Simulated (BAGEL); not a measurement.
# CH4O2Si (SMILES CO[Si]O): B3LYP/6-31G(d) (density fitting with qzvpp-jkfit, spherical functions)

What is the energy change on altering one bond length of CH4O2Si at B3LYP/6-31G* (density fitting with qzvpp-jkfit, spherical functions)? 

The calculation is run with BAGEL 1.2.2.

22 further runs of the same task are left out: 22 set aside as unsound or not needed.

**1. The molecule**

CH4O2Si: 8 atoms, total charge 0, spin state singlet. SMILES: `CO[Si]O`. The coordinates come from a PBE0-D4/def2-TZVP relaxation. This is one conformer, not always the lowest.

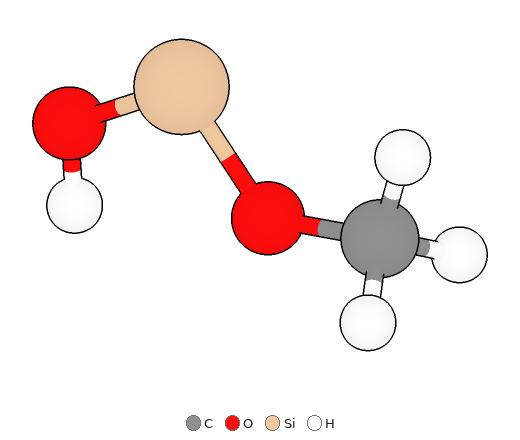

The structure, seen from a chosen angle (carbon grey, oxygen red, silicon light orange, hydrogen white).

**2. The energy at B3LYP/6-31G(d) (density fitting with qzvpp-jkfit, spherical functions)**

File dft.json:

```json
{ "bagel" : [

{
  "title" : "molecule",
  "basis" : "6-31gs.json",
  "df_basis" : "qzvpp-jkfit",
  "angstrom" : true,
  "geometry" : [
    { "atom" : "C", "xyz" : [      -0.595700,       1.128900,      -0.241700 ] },
    { "atom" : "O", "xyz" : [       0.002900,      -0.148600,      -0.216100 ] },
    { "atom" : "Si", "xyz" : [       0.765000,      -0.787100,       1.109800 ] },
    { "atom" : "O", "xyz" : [       1.218200,      -2.241000,       0.490500 ] },
    { "atom" : "H", "xyz" : [      -0.124000,       1.736300,      -1.017400 ] },
    { "atom" : "H", "xyz" : [      -0.496000,       1.649400,       0.718400 ] },
    { "atom" : "H", "xyz" : [      -1.658300,       1.028200,      -0.474300 ] },
    { "atom" : "H", "xyz" : [       0.980000,      -2.423400,      -0.425000 ] }
  ]
},

{
  "title" : "ks",
  "xc_func" : "b3lyp"
},

{
  "title" : "print",
  "file" : "orbitals.molden",
  "orbitals" : true
}

]}
```

The basis set 6-31G* is read from a file made from the Basis Set Exchange's data (not shown).

Launch:

```sh
$ BAGEL_NUM_THREADS=1 BAGEL dft.json > dft.out
```

The program printed:

```text
* using 1 threads per process

  ===============================================================
  ===============================================================

  *** Geometry ***

  { "atom" : "C", "xyz" : [     -1.125710,      2.133312,     -0.456747 ] },
  { "atom" : "O", "xyz" : [      0.005480,     -0.280813,     -0.408370 ] },
  { "atom" : "Si", "xyz" : [      1.445640,     -1.487403,      2.097218 ] },
  { "atom" : "O", "xyz" : [      2.302064,     -4.234876,      0.926911 ] },
  { "atom" : "H", "xyz" : [     -0.234326,      3.281131,     -1.922607 ] },
  { "atom" : "H", "xyz" : [     -0.937304,      3.116914,      1.357579 ] },
  { "atom" : "H", "xyz" : [     -3.133733,      1.943016,     -0.896297 ] },
  { "atom" : "H", "xyz" : [      1.851932,     -4.579562,     -0.803134 ] },

  Number of auxiliary basis functions:      429

  Since a DF basis is specified, we compute 2- and 3-index integrals:
    o Being stored without compression. Storage requirement is 0.016 GB

  Number of basis functions:       68
  Number of electrons      :       40

    * METHOD: MOLECULE                             0.19

  *** Kohn-Sham DFT ***

    * Removing 14148 points whose weight is below 1.00e-10
    * Grid points: 105100

  === Nuclear Repulsion ===
   162.3873305719

       - DIIS with orbital gradients will be used.

  === KS iteration (b3lyp / 6-31gs.json) ===
      0       -446.63231003          0.13980736           0.39
      1       -400.57885889          0.17905999           0.41
      2       -433.73872707          0.19019974           0.37
      3       -463.63352355          0.11406916           0.35
      4       -477.81884335          0.06501940           0.35
      5       -479.13746049          0.06386226           0.33
      6       -480.39110209          0.01675681           0.33
      7       -480.40893877          0.01460126           0.35
      8       -480.46630204          0.00852155           0.35
      9       -480.47375425          0.00706809           0.33
     10       -480.48909165          0.00050913           0.33
     11       -480.48917761          0.00007729           0.33
     12       -480.48917892          0.00004253           0.34
     13       -480.48917949          0.00001145           0.38
     14       -480.48917953          0.00000564           0.37
     15       -480.48917953          0.00000161           0.32
     16       -480.48917954          0.00000044           0.35
     17       -480.48917954          0.00000017           0.33
     18       -480.48917954          0.00000003           0.49
     19       -480.48917954          0.00000001           0.50
     20       -480.48917954          0.00000001           0.49
     21       -480.48917954          0.00000000           0.48
    * SCF iteration converged.

    * Permanent dipole moment:
           (    0.427088,    -0.465181,     0.603084) a.u.

    * METHOD: KS                                   8.83

    * METHOD: PRINT                                0.01

  ===============================================================
```

Run time: 9.3 s. Hardware: 1 thread of Intel Xeon Platinum 8488C (Sapphire Rapids), shared host; peak memory 0.35 GiB.

**3. The distorted shape**

File job.json:

```json
{ "bagel": [

{
  "title": "molecule",
  "basis": "6-31gs.json",
  "df_basis": "qzvpp-jkfit",
  "angstrom": "true",
  "geometry": [
    { "atom": "C", "xyz": [   -0.737207,    0.946683,   -0.008994 ] },
    { "atom": "O", "xyz": [   -0.138607,   -0.330817,    0.016606 ] },
    { "atom": "Si", "xyz": [    0.623493,   -0.969317,    1.342506 ] },
    { "atom": "O", "xyz": [    1.076693,   -2.423217,    0.723206 ] },
    { "atom": "H", "xyz": [   -0.124000,    1.736300,   -1.017400 ] },
    { "atom": "H", "xyz": [   -0.637507,    1.467183,    0.951106 ] },
    { "atom": "H", "xyz": [   -1.799807,    0.845983,   -0.241594 ] },
    { "atom": "H", "xyz": [    0.838493,   -2.605617,   -0.192294 ] }
  ]
},
{ "title": "ks", "xc_func": "b3lyp" },
{ "title": "print", "file": "orbitals.molden", "orbitals": "true" }

]}
```

The basis set 6-31G* is read from a file made from the Basis Set Exchange's data (not shown).

Launch:

```sh
$ BAGEL_NUM_THREADS=1 BAGEL job.json > job.out
```

The program printed:

```text
* using 1 threads per process

  ===============================================================
  ===============================================================

  *** Geometry ***

  { "atom" : "C", "xyz" : [     -1.393119,      1.788972,     -0.016996 ] },
  { "atom" : "O", "xyz" : [     -0.261929,     -0.625154,      0.031381 ] },
  { "atom" : "Si", "xyz" : [      1.178231,     -1.831744,      2.536969 ] },
  { "atom" : "O", "xyz" : [      2.034655,     -4.579216,      1.366661 ] },
  { "atom" : "H", "xyz" : [     -0.234326,      3.281131,     -1.922607 ] },
  { "atom" : "H", "xyz" : [     -1.204714,      2.772574,      1.797330 ] },
  { "atom" : "H", "xyz" : [     -3.401142,      1.598676,     -0.456546 ] },
  { "atom" : "H", "xyz" : [      1.584522,     -4.923903,     -0.363383 ] },

  Number of auxiliary basis functions:      429

  Since a DF basis is specified, we compute 2- and 3-index integrals:
    o Being stored without compression. Storage requirement is 0.016 GB

  Number of basis functions:       68
  Number of electrons      :       40

    * METHOD: MOLECULE                             0.26

  *** Kohn-Sham DFT ***

    * Removing 13703 points whose weight is below 1.00e-10
    * Grid points: 105545

  === Nuclear Repulsion ===
   161.2113007032

       - DIIS with orbital gradients will be used.

  === KS iteration (b3lyp / 6-31gs.json) ===
      0       -447.03762920          0.13931508           0.53
      1       -401.97131231          0.17880018           0.50
      2       -434.40673985          0.18927204           0.49
      3       -464.08124333          0.11335837           0.52
      4       -477.76969088          0.06573458           0.53
      5       -479.11454685          0.06333249           0.50
      6       -480.33394002          0.01823978           0.50
      7       -480.36518757          0.01531086           0.45
      8       -480.42236075          0.00983162           0.44
      9       -480.43452253          0.00776180           0.38
     10       -480.45351227          0.00058316           0.48
     11       -480.45362173          0.00012573           0.48
     12       -480.45362591          0.00006231           0.49
     13       -480.45362717          0.00001443           0.51
     14       -480.45362721          0.00000904           0.51
     15       -480.45362723          0.00000230           0.52
     16       -480.45362724          0.00000092           0.54
     17       -480.45362724          0.00000030           0.42
     18       -480.45362724          0.00000009           0.47
     19       -480.45362724          0.00000003           0.37
     20       -480.45362724          0.00000003           0.39
     21       -480.45362724          0.00000000           0.50
    * SCF iteration converged.

    * Permanent dipole moment:
           (    0.449270,    -0.329514,     0.478534) a.u.

    * METHOD: KS                                  11.24

    * METHOD: PRINT                                0.01

  ===============================================================
```

Run time: 12 s. Hardware: 1 thread of Intel Xeon Platinum 8488C (Sapphire Rapids), shared host; peak memory 0.36 GiB.

**4. Summary of results**

Level: B3LYP/6-31G* (density fitting with qzvpp-jkfit, spherical functions).

```
                                                         quantity          value
                                        first shape: total energy  -480.48918 Eh
                                       first shape: dipole moment         2.22 D
                                         first shape: HOMO energy       -6.64 eV
                                         first shape: LUMO energy       -0.97 eV
                                       first shape: HOMO–LUMO gap        5.67 eV
                                    distorted shape: total energy  -480.45363 Eh
                                   distorted shape: dipole moment         1.87 D
                                     distorted shape: HOMO energy       -6.73 eV
                                     distorted shape: LUMO energy       -1.08 eV
                                   distorted shape: HOMO–LUMO gap        5.66 eV
energy change with the C1–H5 bond stretched from 1.092 to 1.420 Å       0.967 eV
```

What this shows: With the C1–H5 bond stretched from 1.092 to 1.420 Å the energy rises by 0.97 eV (93.3 kJ/mol). The first shape isn't relaxed at this level, so the change isn't measured from a minimum.
